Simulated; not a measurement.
Molecular dynamics, with input and output: SiH$_{4}$BrF (part 1 of 5)

- system: SiH$_{4}$BrF
- method: RKS B3LYP-D4/def2-SVPD

It belongs to a series of runs on one base structure; here: dynamics from the highest image of the converged band. Figures and captions count atoms from 1; the log counts them from 0 in places.

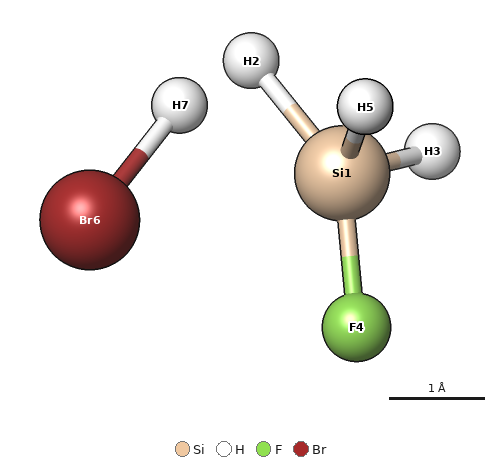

*The input geometry (ball-and-stick view, seen at a tilt; atoms are numbered from 1 in the order of the input).*

### Summary

- outcome: finished
- mean temperature over the second half: 2550 K
- trajectory: 200 steps, 100 fs
- ensemble: nve
- temperature in the input: 300.0 K
- time step: 0.5 fs
- potential energy (last step): −80696.1168 eV
- mean-field energy (last step): −80695.9816 eV
- largest force (length of the vector) (last step): 1.406 eV/Å
- hardware: 4 threads of Arm Neoverse V2, 24 GiB of memory available, shared host
- wall time: 4.9 min (CPU time 18 min)
- peak memory: 0.29 GiB

### Remarks

So short a trajectory is not equilibrated.

### The input
```yaml
crystal:
  periodic: [false, false, false]
  atoms:
    - { symbol: Si, position_ang: [-0.174415, 0.083784, -0.041324] }
    - { symbol: H, position_ang: [0.100496, -0.529491, 1.503907] }
    - { symbol: H, position_ang: [1.255786, 0.478914, -0.031087] }
    - { symbol: F, position_ang: [-0.811847, 1.364709, -0.834269] }
    - { symbol: H, position_ang: [-0.535351, -1.190187, -0.680632] }
    - { symbol: Br, position_ang: [-2.484909, 0.232656, 1.450065] }
    - { symbol: H, position_ang: [-0.82346, -0.323486, 1.684039] }
basis:
  gaussian: { orbitals: def2-SVPD }
hamiltonian:
  xc: b3lyp
  dispersion: d4
md:
  timestep: 0.5
  n_steps: 200
  ensemble: nve
  temperature: 300.0
  initial_velocities: maxwell_boltzmann
  seed: 2414
```

Launch command:
```bash
dft run input.yaml --threads 4 --pin off --max-ram 5120MiB --backend cpu --events-out ev --progress --plain --runs-dir out
```

### Output
```
Engine: dft, aarch64-unknown-linux-gnu
Functional definition: B3LYP
  parameter a0 = 0.2
  parameter ax = 0.72
  parameter ac = 0.81
  exchange = (1 - a0 - ax)*slater_x + ax*b88_x + a0*exact_x
  correlation = (1 - ac)*vwn_rpa_c + ac*lyp_c
1207 factors; integrals over basis functions are off by at most 4.5e-4 eV
mean field evaluation 1: about -80692.4433 eV, gradient 3.4e1 eV
mean field evaluation 2: about -80687.9534 eV, gradient 6.4e1 eV
mean field evaluation 4: about -80694.3292 eV, gradient 2.2e0 eV
mean field evaluation 8: about -80694.3453 eV, gradient 8.5e-2 eV
mean field evaluation 16: about -80694.3453 eV, gradient 2.6e-5 eV
mean field -80694.34528133 eV, -2965.4624924972 hartree, gradient 2.6e-5 eV, S^2 0.000000; 0 other end points of the search recorded, 0 dependent functions left out
the calculation of the forces begins
reference -80694.34554629 eV, -2965.4625022343 hartree; 31, 31 occupied and 89, 89 virtual orbitals, 1207 factors
md step     0: t =     0.00 fs  T =   300.0 K  F+E_penalty+E_count = -80694.55371398 eV  E_kin = 0.193890 eV  conserved = -80694.35982398 eV  (26 SCF iters)
these checks for a lower state are left out or cut short: starts, cluster_reference, orbital_swaps, neighbouring_geometries, increment
1207 factors; integrals over basis functions are off by at most 4.4e-4 eV
mean field -80694.34369427 eV, -2965.4624341737 hartree, gradient 4.4e-5 eV, S^2 0.000000; 0 other end points of the search recorded, 0 dependent functions left out
the calculation of the forces begins
reference -80694.34395895 eV, -2965.4624439007 hartree; 31, 31 occupied and 89, 89 virtual orbitals, 1207 factors
md step     1: t =     0.50 fs  T =   297.4 K  F+E_penalty+E_count = -80694.55204040 eV  E_kin = 0.192219 eV  conserved = -80694.35982158 eV  (27 SCF iters, 3 dispersion substeps)
[... from here on the SCF iterations and repeated set-up lines of each step are left out, up to the last step ...]
md step     2: t =     1.00 fs  T =   288.8 K  F+E_penalty+E_count = -80694.54642076 eV  E_kin = 0.186626 eV  conserved = -80694.35979438 eV  (26 SCF iters, 3 dispersion substeps)
md step     3: t =     1.50 fs  T =   274.7 K  F+E_penalty+E_count = -80694.53729611 eV  E_kin = 0.177552 eV  conserved = -80694.35974442 eV  (25 SCF iters, 3 dispersion substeps)
md step     4: t =     2.00 fs  T =   256.5 K  F+E_penalty+E_count = -80694.52546738 eV  E_kin = 0.165789 eV  conserved = -80694.35967807 eV  (25 SCF iters, 3 dispersion substeps)
md step     5: t =     2.50 fs  T =   235.8 K  F+E_penalty+E_count = -80694.51199128 eV  E_kin = 0.152385 eV  conserved = -80694.35960583 eV  (26 SCF iters, 3 dispersion substeps)
md step     6: t =     3.00 fs  T =   214.3 K  F+E_penalty+E_count = -80694.49801725 eV  E_kin = 0.138478 eV  conserved = -80694.35953962 eV  (27 SCF iters, 3 dispersion substeps)
md step     7: t =     3.50 fs  T =   193.6 K  F+E_penalty+E_count = -80694.48460419 eV  E_kin = 0.125115 eV  conserved = -80694.35948906 eV  (25 SCF iters, 3 dispersion substeps)
md step     8: t =     4.00 fs  T =   175.0 K  F+E_penalty+E_count = -80694.47257024 eV  E_kin = 0.113112 eV  conserved = -80694.35945864 eV  (26 SCF iters, 3 dispersion substeps)
md step     9: t =     4.50 fs  T =   159.3 K  F+E_penalty+E_count = -80694.46241817 eV  E_kin = 0.102971 eV  conserved = -80694.35944685 eV  (26 SCF iters, 3 dispersion substeps)
md step    10: t =     5.00 fs  T =   146.8 K  F+E_penalty+E_count = -80694.45435048 eV  E_kin = 0.094902 eV  conserved = -80694.35944824 eV  (25 SCF iters, 3 dispersion substeps)
md step    11: t =     5.50 fs  T =   137.5 K  F+E_penalty+E_count = -80694.44835082 eV  E_kin = 0.088895 eV  conserved = -80694.35945538 eV  (26 SCF iters, 3 dispersion substeps)
md step    12: t =     6.00 fs  T =   131.3 K  F+E_penalty+E_count = -80694.44429278 eV  E_kin = 0.084831 eV  conserved = -80694.35946223 eV  (27 SCF iters, 3 dispersion substeps)
md step    13: t =     6.50 fs  T =   127.8 K  F+E_penalty+E_count = -80694.44203499 eV  E_kin = 0.082570 eV  conserved = -80694.35946535 eV  (26 SCF iters, 3 dispersion substeps)
md step    14: t =     7.00 fs  T =   126.9 K  F+E_penalty+E_count = -80694.44148121 eV  E_kin = 0.082017 eV  conserved = -80694.35946422 eV  (26 SCF iters, 3 dispersion substeps)
md step    15: t =     7.50 fs  T =   128.6 K  F+E_penalty+E_count = -80694.44260083 eV  E_kin = 0.083141 eV  conserved = -80694.35945957 eV  (26 SCF iters, 3 dispersion substeps)
md step    16: t =     8.00 fs  T =   133.0 K  F+E_penalty+E_count = -80694.44542174 eV  E_kin = 0.085968 eV  conserved = -80694.35945378 eV  (26 SCF iters, 3 dispersion substeps)
md step    17: t =     8.50 fs  T =   140.1 K  F+E_penalty+E_count = -80694.45000510 eV  E_kin = 0.090557 eV  conserved = -80694.35944843 eV  (26 SCF iters, 3 dispersion substeps)
md step    18: t =     9.00 fs  T =   150.0 K  F+E_penalty+E_count = -80694.45642104 eV  E_kin = 0.096976 eV  conserved = -80694.35944480 eV  (26 SCF iters, 3 dispersion substeps)
md step    19: t =     9.50 fs  T =   162.9 K  F+E_penalty+E_count = -80694.46472989 eV  E_kin = 0.105287 eV  conserved = -80694.35944307 eV  (25 SCF iters, 3 dispersion substeps)
md step    20: t =    10.00 fs  T =   178.8 K  F+E_penalty+E_count = -80694.47497519 eV  E_kin = 0.115532 eV  conserved = -80694.35944339 eV  (26 SCF iters, 3 dispersion substeps)
md step    21: t =    10.50 fs  T =   197.6 K  F+E_penalty+E_count = -80694.48718394 eV  E_kin = 0.127739 eV  conserved = -80694.35944463 eV  (24 SCF iters, 3 dispersion substeps)
md step    22: t =    11.00 fs  T =   219.6 K  F+E_penalty+E_count = -80694.50137729 eV  E_kin = 0.141932 eV  conserved = -80694.35944565 eV  (24 SCF iters, 3 dispersion substeps)
md step    23: t =    11.50 fs  T =   244.7 K  F+E_penalty+E_count = -80694.51758531 eV  E_kin = 0.158140 eV  conserved = -80694.35944510 eV  (24 SCF iters, 3 dispersion substeps)
md step    24: t =    12.00 fs  T =   273.0 K  F+E_penalty+E_count = -80694.53586400 eV  E_kin = 0.176422 eV  conserved = -80694.35944160 eV  (24 SCF iters, 3 dispersion substeps)
md step    25: t =    12.50 fs  T =   304.6 K  F+E_penalty+E_count = -80694.55630943 eV  E_kin = 0.196875 eV  conserved = -80694.35943450 eV  (24 SCF iters, 3 dispersion substeps)
md step    26: t =    13.00 fs  T =   339.8 K  F+E_penalty+E_count = -80694.57906100 eV  E_kin = 0.219636 eV  conserved = -80694.35942459 eV  (25 SCF iters, 3 dispersion substeps)
md step    27: t =    13.50 fs  T =   378.9 K  F+E_penalty+E_count = -80694.60428558 eV  E_kin = 0.244871 eV  conserved = -80694.35941419 eV  (25 SCF iters, 3 dispersion substeps)
md step    28: t =    14.00 fs  T =   422.0 K  F+E_penalty+E_count = -80694.63213792 eV  E_kin = 0.272731 eV  conserved = -80694.35940738 eV  (25 SCF iters, 3 dispersion substeps)
md step    29: t =    14.50 fs  T =   469.3 K  F+E_penalty+E_count = -80694.66269828 eV  E_kin = 0.303289 eV  conserved = -80694.35940933 eV  (25 SCF iters, 3 dispersion substeps)
md step    30: t =    15.00 fs  T =   520.6 K  F+E_penalty+E_count = -80694.69589900 eV  E_kin = 0.336475 eV  conserved = -80694.35942437 eV  (25 SCF iters, 3 dispersion substeps)
md step    31: t =    15.50 fs  T =   575.6 K  F+E_penalty+E_count = -80694.73146325 eV  E_kin = 0.372008 eV  conserved = -80694.35945484 eV  (25 SCF iters, 3 dispersion substeps)
md step    32: t =    16.00 fs  T =   633.4 K  F+E_penalty+E_count = -80694.76887921 eV  E_kin = 0.409380 eV  conserved = -80694.35949949 eV  (25 SCF iters, 3 dispersion substeps)
md step    33: t =    16.50 fs  T =   693.0 K  F+E_penalty+E_count = -80694.80742993 eV  E_kin = 0.447877 eV  conserved = -80694.35955285 eV  (25 SCF iters, 3 dispersion substeps)
md step    34: t =    17.00 fs  T =   753.0 K  F+E_penalty+E_count = -80694.84628225 eV  E_kin = 0.486676 eV  conserved = -80694.35960624 eV  (25 SCF iters, 3 dispersion substeps)
md step    35: t =    17.50 fs  T =   812.3 K  F+E_penalty+E_count = -80694.88461989 eV  E_kin = 0.524969 eV  conserved = -80694.35965077 eV  (25 SCF iters, 3 dispersion substeps)
md step    36: t =    18.00 fs  T =   869.7 K  F+E_penalty+E_count = -80694.92178611 eV  E_kin = 0.562108 eV  conserved = -80694.35967856 eV  (25 SCF iters, 3 dispersion substeps)
md step    37: t =    18.50 fs  T =   924.8 K  F+E_penalty+E_count = -80694.95740486 eV  E_kin = 0.597719 eV  conserved = -80694.35968596 eV  (25 SCF iters, 3 dispersion substeps)
md step    38: t =    19.00 fs  T =   977.5 K  F+E_penalty+E_count = -80694.99144442 eV  E_kin = 0.631772 eV  conserved = -80694.35967266 eV  (25 SCF iters, 3 dispersion substeps)
md step    39: t =    19.50 fs  T =  1028.3 K  F+E_penalty+E_count = -80695.02421343 eV  E_kin = 0.664570 eV  conserved = -80694.35964329 eV  (25 SCF iters, 3 dispersion substeps)
md step    40: t =    20.00 fs  T =  1077.9 K  F+E_penalty+E_count = -80695.05628367 eV  E_kin = 0.696678 eV  conserved = -80694.35960600 eV  (25 SCF iters, 3 dispersion substeps)
md step    41: t =    20.50 fs  T =  1127.6 K  F+E_penalty+E_count = -80695.08835841 eV  E_kin = 0.728788 eV  conserved = -80694.35957064 eV  (25 SCF iters, 3 dispersion substeps)
md step    42: t =    21.00 fs  T =  1178.4 K  F+E_penalty+E_count = -80695.12111565 eV  E_kin = 0.761569 eV  conserved = -80694.35954704 eV  (25 SCF iters, 3 dispersion substeps)
md step    43: t =    21.50 fs  T =  1230.9 K  F+E_penalty+E_count = -80695.15505616 eV  E_kin = 0.795516 eV  conserved = -80694.35954066 eV  (25 SCF iters, 3 dispersion substeps)
md step    44: t =    22.00 fs  T =  1285.5 K  F+E_penalty+E_count = -80695.19039515 eV  E_kin = 0.830840 eV  conserved = -80694.35955513 eV  (25 SCF iters, 3 dispersion substeps)
md step    45: t =    22.50 fs  T =  1342.1 K  F+E_penalty+E_count = -80695.22700516 eV  E_kin = 0.867416 eV  conserved = -80694.35958914 eV  (25 SCF iters, 3 dispersion substeps)
md step    46: t =    23.00 fs  T =  1400.0 K  F+E_penalty+E_count = -80695.26443008 eV  E_kin = 0.904793 eV  conserved = -80694.35963720 eV  (25 SCF iters, 3 dispersion substeps)
md step    47: t =    23.50 fs  T =  1458.0 K  F+E_penalty+E_count = -80695.30196535 eV  E_kin = 0.942275 eV  conserved = -80694.35969046 eV  (25 SCF iters, 3 dispersion substeps)
md step    48: t =    24.00 fs  T =  1514.9 K  F+E_penalty+E_count = -80695.33879132 eV  E_kin = 0.979053 eV  conserved = -80694.35973873 eV  (25 SCF iters, 3 dispersion substeps)
md step    49: t =    24.50 fs  T =  1569.5 K  F+E_penalty+E_count = -80695.37413000 eV  E_kin = 1.014357 eV  conserved = -80694.35977310 eV  (25 SCF iters, 3 dispersion substeps)
md step    50: t =    25.00 fs  T =  1620.9 K  F+E_penalty+E_count = -80695.40738853 eV  E_kin = 1.047601 eV  conserved = -80694.35978766 eV  (25 SCF iters, 3 dispersion substeps)
md step    51: t =    25.50 fs  T =  1668.7 K  F+E_penalty+E_count = -80695.43825990 eV  E_kin = 1.078480 eV  conserved = -80694.35977963 eV  (25 SCF iters, 3 dispersion substeps)
md step    52: t =    26.00 fs  T =  1712.8 K  F+E_penalty+E_count = -80695.46676381 eV  E_kin = 1.107010 eV  conserved = -80694.35975343 eV  (25 SCF iters, 3 dispersion substeps)
md step    53: t =    26.50 fs  T =  1753.8 K  F+E_penalty+E_count = -80695.49319703 eV  E_kin = 1.133479 eV  conserved = -80694.35971772 eV  (25 SCF iters, 3 dispersion substeps)
md step    54: t =    27.00 fs  T =  1792.2 K  F+E_penalty+E_count = -80695.51801287 eV  E_kin = 1.158329 eV  conserved = -80694.35968436 eV  (25 SCF iters, 3 dispersion substeps)
md step    55: t =    27.50 fs  T =  1828.9 K  F+E_penalty+E_count = -80695.54166991 eV  E_kin = 1.182009 eV  conserved = -80694.35966120 eV  (25 SCF iters, 3 dispersion substeps)
md step    56: t =    28.00 fs  T =  1864.2 K  F+E_penalty+E_count = -80695.56451452 eV  E_kin = 1.204862 eV  conserved = -80694.35965244 eV  (25 SCF iters, 3 dispersion substeps)
md step    57: t =    28.50 fs  T =  1898.6 K  F+E_penalty+E_count = -80695.58671933 eV  E_kin = 1.227061 eV  conserved = -80694.35965807 eV  (25 SCF iters, 3 dispersion substeps)
md step    58: t =    29.00 fs  T =  1931.9 K  F+E_penalty+E_count = -80695.60828705 eV  E_kin = 1.248613 eV  conserved = -80694.35967359 eV  (25 SCF iters, 3 dispersion substeps)
md step    59: t =    29.50 fs  T =  1964.1 K  F+E_penalty+E_count = -80695.62911561 eV  E_kin = 1.269425 eV  conserved = -80694.35969067 eV  (25 SCF iters, 3 dispersion substeps)
md step    60: t =    30.00 fs  T =  1995.0 K  F+E_penalty+E_count = -80695.64910343 eV  E_kin = 1.289400 eV  conserved = -80694.35970305 eV  (25 SCF iters, 3 dispersion substeps)
md step    61: t =    30.50 fs  T =  2024.6 K  F+E_penalty+E_count = -80695.66823543 eV  E_kin = 1.308528 eV  conserved = -80694.35970770 eV  (25 SCF iters, 3 dispersion substeps)
md step    62: t =    31.00 fs  T =  2053.1 K  F+E_penalty+E_count = -80695.68662255 eV  E_kin = 1.326919 eV  conserved = -80694.35970369 eV  (25 SCF iters, 3 dispersion substeps)
md step    63: t =    31.50 fs  T =  2080.8 K  F+E_penalty+E_count = -80695.70450382 eV  E_kin = 1.344812 eV  conserved = -80694.35969214 eV  (25 SCF iters, 3 dispersion substeps)
md step    64: t =    32.00 fs  T =  2108.2 K  F+E_penalty+E_count = -80695.72221530 eV  E_kin = 1.362538 eV  conserved = -80694.35967703 eV  (25 SCF iters, 3 dispersion substeps)
md step    65: t =    32.50 fs  T =  2135.9 K  F+E_penalty+E_count = -80695.74012655 eV  E_kin = 1.380464 eV  conserved = -80694.35966245 eV  (24 SCF iters, 3 dispersion substeps)
md step    66: t =    33.00 fs  T =  2164.5 K  F+E_penalty+E_count = -80695.75857469 eV  E_kin = 1.398924 eV  conserved = -80694.35965108 eV  (24 SCF iters, 3 dispersion substeps)
md step    67: t =    33.50 fs  T =  2194.3 K  F+E_penalty+E_count = -80695.77781474 eV  E_kin = 1.418170 eV  conserved = -80694.35964518 eV  (24 SCF iters, 3 dispersion substeps)
md step    68: t =    34.00 fs  T =  2225.5 K  F+E_penalty+E_count = -80695.79797971 eV  E_kin = 1.438333 eV  conserved = -80694.35964708 eV  (24 SCF iters, 3 dispersion substeps)
md step    69: t =    34.50 fs  T =  2258.1 K  F+E_penalty+E_count = -80695.81904645 eV  E_kin = 1.459389 eV  conserved = -80694.35965785 eV  (24 SCF iters, 3 dispersion substeps)
md step    70: t =    35.00 fs  T =  2291.7 K  F+E_penalty+E_count = -80695.84081602 eV  E_kin = 1.481138 eV  conserved = -80694.35967774 eV  (24 SCF iters, 3 dispersion substeps)
md step    71: t =    35.50 fs  T =  2325.9 K  F+E_penalty+E_count = -80695.86291025 eV  E_kin = 1.503204 eV  conserved = -80694.35970584 eV  (24 SCF iters, 3 dispersion substeps)
md step    72: t =    36.00 fs  T =  2359.7 K  F+E_penalty+E_count = -80695.88478798 eV  E_kin = 1.525048 eV  conserved = -80694.35973974 eV  (29 SCF iters, 3 dispersion substeps)
md step    73: t =    36.50 fs  T =  2392.1 K  F+E_penalty+E_count = -80695.90578561 eV  E_kin = 1.546010 eV  conserved = -80694.35977537 eV  (30 SCF iters, 3 dispersion substeps)
md step    74: t =    37.00 fs  T =  2422.1 K  F+E_penalty+E_count = -80695.92518551 eV  E_kin = 1.565378 eV  conserved = -80694.35980773 eV  (30 SCF iters, 3 dispersion substeps)
md step    75: t =    37.50 fs  T =  2448.5 K  F+E_penalty+E_count = -80695.94230524 eV  E_kin = 1.582476 eV  conserved = -80694.35982965 eV  (30 SCF iters, 3 dispersion substeps)
md step    76: t =    38.00 fs  T =  2470.6 K  F+E_penalty+E_count = -80695.95660140 eV  E_kin = 1.596765 eV  conserved = -80694.35983658 eV  (27 SCF iters, 3 dispersion substeps)
md step    77: t =    38.50 fs  T =  2487.9 K  F+E_penalty+E_count = -80695.96775572 eV  E_kin = 1.607930 eV  conserved = -80694.35982579 eV  (26 SCF iters, 3 dispersion substeps)
md step    78: t =    39.00 fs  T =  2500.3 K  F+E_penalty+E_count = -80695.97572692 eV  E_kin = 1.615929 eV  conserved = -80694.35979831 eV  (27 SCF iters, 3 dispersion substeps)
md step    79: t =    39.50 fs  T =  2508.1 K  F+E_penalty+E_count = -80695.98074257 eV  E_kin = 1.620982 eV  conserved = -80694.35976102 eV  (27 SCF iters, 3 dispersion substeps)
md step    80: t =    40.00 fs  T =  2512.0 K  F+E_penalty+E_count = -80695.98321663 eV  E_kin = 1.623494 eV  conserved = -80694.35972253 eV  (28 SCF iters, 3 dispersion substeps)
md step    81: t =    40.50 fs  T =  2512.7 K  F+E_penalty+E_count = -80695.98362439 eV  E_kin = 1.623932 eV  conserved = -80694.35969246 eV  (44 SCF iters, 3 dispersion substeps)
md step    82: t =    41.00 fs  T =  2510.7 K  F+E_penalty+E_count = -80695.98237237 eV  E_kin = 1.622696 eV  conserved = -80694.35967661 eV  (28 SCF iters, 3 dispersion substeps)
md step    83: t =    41.50 fs  T =  2506.6 K  F+E_penalty+E_count = -80695.97971343 eV  E_kin = 1.620037 eV  conserved = -80694.35967633 eV  (28 SCF iters, 3 dispersion substeps)
md step    84: t =    42.00 fs  T =  2500.4 K  F+E_penalty+E_count = -80695.97572629 eV  E_kin = 1.616039 eV  conserved = -80694.35968762 eV  (29 SCF iters, 3 dispersion substeps)
md step    85: t =    42.50 fs  T =  2492.1 K  F+E_penalty+E_count = -80695.97036755 eV  E_kin = 1.610665 eV  conserved = -80694.35970262 eV  (29 SCF iters, 3 dispersion substeps)
md step    86: t =    43.00 fs  T =  2481.6 K  F+E_penalty+E_count = -80695.96357894 eV  E_kin = 1.603866 eV  conserved = -80694.35971245 eV  (29 SCF iters, 3 dispersion substeps)
md step    87: t =    43.50 fs  T =  2469.0 K  F+E_penalty+E_count = -80695.95540532 eV  E_kin = 1.595694 eV  conserved = -80694.35971096 eV  (29 SCF iters, 3 dispersion substeps)
md step    88: t =    44.00 fs  T =  2454.6 K  F+E_penalty+E_count = -80695.94607463 eV  E_kin = 1.586379 eV  conserved = -80694.35969604 eV  (29 SCF iters, 3 dispersion substeps)
md step    89: t =    44.50 fs  T =  2439.0 K  F+E_penalty+E_count = -80695.93602153 eV  E_kin = 1.576353 eV  conserved = -80694.35966829 eV  (29 SCF iters, 3 dispersion substeps)
md step    90: t =    45.00 fs  T =  2423.4 K  F+E_penalty+E_count = -80695.92586462 eV  E_kin = 1.566234 eV  conserved = -80694.35963100 eV  (29 SCF iters, 3 dispersion substeps)
md step    91: t =    45.50 fs  T =  2408.7 K  F+E_penalty+E_count = -80695.91634316 eV  E_kin = 1.556753 eV  conserved = -80694.35958982 eV  (29 SCF iters, 3 dispersion substeps)
md step    92: t =    46.00 fs  T =  2396.2 K  F+E_penalty+E_count = -80695.90822382 eV  E_kin = 1.548673 eV  conserved = -80694.35955115 eV  (29 SCF iters, 3 dispersion substeps)
md step    93: t =    46.50 fs  T =  2386.9 K  F+E_penalty+E_count = -80695.90220238 eV  E_kin = 1.542684 eV  conserved = -80694.35951887 eV  (29 SCF iters, 3 dispersion substeps)
md step    94: t =    47.00 fs  T =  2381.8 K  F+E_penalty+E_count = -80695.89882961 eV  E_kin = 1.539332 eV  conserved = -80694.35949737 eV  (29 SCF iters, 3 dispersion substeps)
md step    95: t =    47.50 fs  T =  2381.2 K  F+E_penalty+E_count = -80695.89845191 eV  E_kin = 1.538963 eV  conserved = -80694.35948848 eV  (30 SCF iters, 3 dispersion substeps)
md step    96: t =    48.00 fs  T =  2385.4 K  F+E_penalty+E_count = -80695.90117815 eV  E_kin = 1.541685 eV  conserved = -80694.35949277 eV  (30 SCF iters, 3 dispersion substeps)
md step    97: t =    48.50 fs  T =  2394.2 K  F+E_penalty+E_count = -80695.90687184 eV  E_kin = 1.547363 eV  conserved = -80694.35950890 eV  (30 SCF iters, 3 dispersion substeps)
md step    98: t =    49.00 fs  T =  2407.0 K  F+E_penalty+E_count = -80695.91517222 eV  E_kin = 1.555638 eV  conserved = -80694.35953440 eV  (30 SCF iters, 3 dispersion substeps)
md step    99: t =    49.50 fs  T =  2423.0 K  F+E_penalty+E_count = -80695.92553713 eV  E_kin = 1.565971 eV  conserved = -80694.35956569 eV  (30 SCF iters, 3 dispersion substeps)
md step   100: t =    50.00 fs  T =  2441.1 K  F+E_penalty+E_count = -80695.93730519 eV  E_kin = 1.577707 eV  conserved = -80694.35959784 eV  (30 SCF iters, 3 dispersion substeps)
```
